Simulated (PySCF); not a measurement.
# SiPH$_{4}$Cl: one change and its effect

System: SiPH$_{4}$Cl, SMILES P[SiH2]Cl.
Method of run A: TDDFT PBE0/6-31G*, vertical, gas phase, core orbitals frozen in the response (PySCF 2.14.0).

The geometry comes from this level: PBE0-D3(BJ)/def2-SVP. Text and figures count atoms from 1; the logs count them from 0 in places.

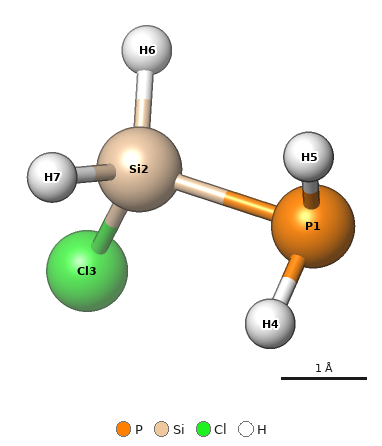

The input geometry (ball-and-stick view, seen at a tilt; atoms are numbered from 1 in the order of the input).

Input, run A:
```
{"job": {"kind": "uv", "xc": "PBE0", "basis": "6-31G*"}, "charge": 0, "multiplicity": 1}
P     -0.143821    -1.289114    -1.810786
Si    -2.203127    -0.864354    -0.989599
Cl    -3.500842    -2.311877    -1.704339
H      0.076442    -2.372399    -0.904532
H      0.449065    -0.322324    -0.936045
H     -2.650655     0.466089    -1.490394
H     -2.275473    -0.887173     0.499270
```

The first line tells a small driver script what to run in PySCF; the rest is the geometry in Å.

Command:
```bash
OMP_NUM_THREADS=1 python <driver script> task.json out
```

Hardware: 1 CPU thread, shared host.

Output (run A):
```
coarse grid: 7352 points
cycle   1  E = -1093.0481204166  dE = -3.487e-03  |g| = 2.425e-01  |ddm| = 2.303e+00
cycle   2  E = -1093.0452067114  dE =  2.914e-03  |g| = 2.671e-01  |ddm| = 7.771e-01
cycle   3  E = -1093.0693257837  dE = -2.412e-02  |g| = 1.380e-02  |ddm| = 4.129e-01
cycle   4  E = -1093.0693866422  dE = -6.086e-05  |g| = 6.432e-03  |ddm| = 3.161e-02
cycle   5  E = -1093.0694027123  dE = -1.607e-05  |g| = 9.452e-04  |ddm| = 1.116e-02
cycle   6  E = -1093.0694030515  dE = -3.392e-07  |g| = 1.785e-04  |ddm| = 1.911e-03
final grid: 57088 points
cycle   7  E = -1093.0262893589  dE = -4.402e-06  |g| = 2.158e-03  |ddm| = 1.327e-02
cycle   8  E = -1093.0262895390  dE = -1.801e-07  |g| = 2.078e-03  |ddm| = 7.173e-03
cycle   9  E = -1093.0262911481  dE = -1.609e-06  |g| = 6.217e-05  |ddm| = 3.540e-03
cycle  10  E = -1093.0262911494  dE = -1.297e-09  |g| = 1.928e-05  |ddm| = 1.272e-04
cycle  11  E = -1093.0262911495  dE = -1.278e-10  |g| = 6.178e-06  |ddm| = 4.194e-05
converged SCF energy = -1093.0262911495

Static polarisability (au): isotropic 54.532, principal 43.340 52.921 67.334

Singlet excitations
state   eV       nm        f      main configurations
  1   6.3624    194.9   0.00348   H->L 0.96
  2   7.0912    174.8   0.11671   H->L+1 0.57, H->L+2 0.28, H-1->L 0.11
  3   7.2624    170.7   0.02647   H-1->L 0.75, H-2->L 0.14
  4   7.3390    168.9   0.09125   H->L+2 0.57, H->L+1 0.16, H-2->L 0.10
  5   7.5213    164.8   0.08107   H-2->L 0.69, H-1->L 0.10
  6   7.8921    157.1   0.02176   H->L+3 0.91
  7   7.9579    155.8   0.10325   H-1->L+1 0.64, H-2->L+1 0.17
  8   8.0769    153.5   0.06749   H-2->L+1 0.78, H-1->L+1 0.14
  9   8.4303    147.1   0.02926   H-1->L+2 0.82
 10   8.6484    143.4   0.00179   H-2->L+2 0.63, H->L+4 0.30

Triplet excitations (Tamm-Dancoff, eV): 5.6950 5.8246 6.2490 6.8436
```

The input of run B differs as follows (lines with − go, lines with + come):
```diff
-"basis": "6-31G*"
+"basis": "aug-cc-pVTZ"
```

Predict how the results change.

The total energy of run B is 71.8 kcal/mol lower, which measures the change of settings and not a stability. The LUMO goes from −0.16 to −0.44 eV. The dipole moment goes from 2.17 to 1.66 D. The lowest excitation goes from 6.36 to 6.14 eV. The strongest computed line goes from 7.09 to 6.83 eV (the strongest in each run, whichever transition that is). Diffuse functions give room to the loosely bound empty orbitals, which lowers the LUMO. The number of SCF iterations is the same. The basis functions go from 62 to 242.

Output (run B):
```
coarse grid: 7352 points
cycle   1  E = -1093.1055162304  dE = -1.899e-02  |g| = 2.452e-01  |ddm| = 4.372e+00
cycle   2  E = -1093.1022673451  dE =  3.249e-03  |g| = 2.668e-01  |ddm| = 9.203e-01
cycle   3  E = -1093.1215518628  dE = -1.928e-02  |g| = 2.920e-02  |ddm| = 4.293e-01
cycle   4  E = -1093.1217711710  dE = -2.193e-04  |g| = 9.617e-03  |ddm| = 6.074e-02
cycle   5  E = -1093.1218002117  dE = -2.904e-05  |g| = 2.271e-03  |ddm| = 1.845e-02
cycle   6  E = -1093.1218016177  dE = -1.406e-06  |g| = 5.854e-04  |ddm| = 4.692e-03
final grid: 57088 points
cycle   7  E = -1093.1407624474  dE = -1.683e-05  |g| = 3.249e-03  |ddm| = 7.884e-02
cycle   8  E = -1093.1407624602  dE = -1.273e-08  |g| = 3.047e-03  |ddm| = 1.022e-02
cycle   9  E = -1093.1407649626  dE = -2.502e-06  |g| = 2.051e-04  |ddm| = 5.175e-03
cycle  10  E = -1093.1407649748  dE = -1.217e-08  |g| = 5.805e-05  |ddm| = 3.797e-04
cycle  11  E = -1093.1407649757  dE = -8.974e-10  |g| = 1.931e-05  |ddm| = 1.127e-04
converged SCF energy = -1093.1407649757

Static polarisability (au): isotropic 71.229, principal 60.345 68.016 85.324

Singlet excitations
state   eV       nm        f      main configurations
  1   6.1370    202.0   0.00278   H->L 0.79, H->L+1 0.14
  2   6.4480    192.3   0.01864   H->L+1 0.67, H->L+2 0.17, H->L 0.14
  3   6.6029    187.8   0.08768   H->L+2 0.59, H->L+3 0.24
  4   6.8280    181.6   0.13316   H->L+3 0.65, H->L+2 0.17, H->L+1 0.08
  5   7.0802    175.1   0.00999   H-1->L 0.67, H-1->L+1 0.21
  6   7.3184    169.4   0.00669   H-2->L 0.49, H->L+4 0.22, H-2->L+1 0.15
  7   7.3982    167.6   0.01635   H-1->L+1 0.57, H-1->L+2 0.10, H->L+4 0.09
  8   7.4713    165.9   0.05444   H->L+4 0.48, H-1->L 0.14, H-1->L+1 0.13
  9   7.6102    162.9   0.10689   H-1->L+2 0.58, H->L+5 0.16
 10   7.6612    161.8   0.03231   H->L+5 0.37, H->L+6 0.21, H-2->L+1 0.13

Triplet excitations (Tamm-Dancoff, eV): 5.4592 5.6000 5.9870 6.2178
```

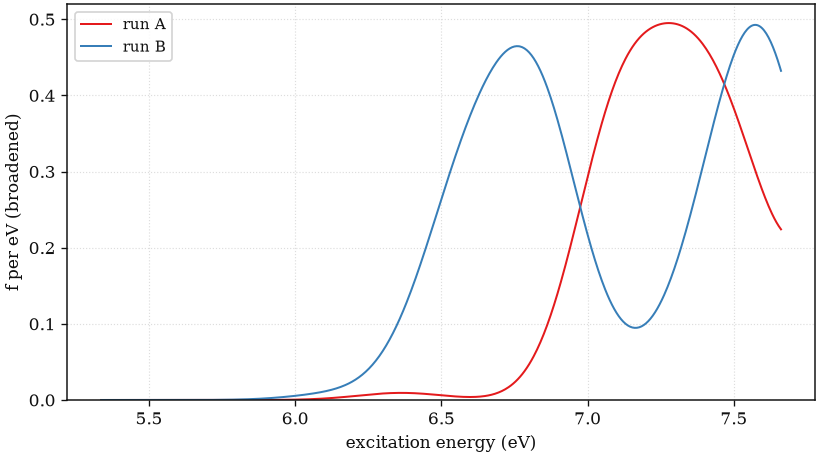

Absorption of the two runs from their computed states, each broadened by a Gaussian of 0.35 eV full width; the range ends where the shorter list of states ends.

The two runs side by side:

```tsv
quantity	run A	run B
outcome	converged	converged
total energy (hartree)	−1093.026291	−1093.140765
HOMO (eV)	−7.87	−7.90
LUMO (eV)	−0.16	−0.44
dipole moment (D)	2.17	1.66
lowest excitation (eV)	6.36	6.14
SCF iterations	11	11
strongest computed line (eV)	7.09	6.83
basis functions	62	242
wall time (shared host)	2.6 s	17 s
```

Hardware used for the timed runs behind this: one thread of Arm Neoverse V2. The machines were shared with other jobs.
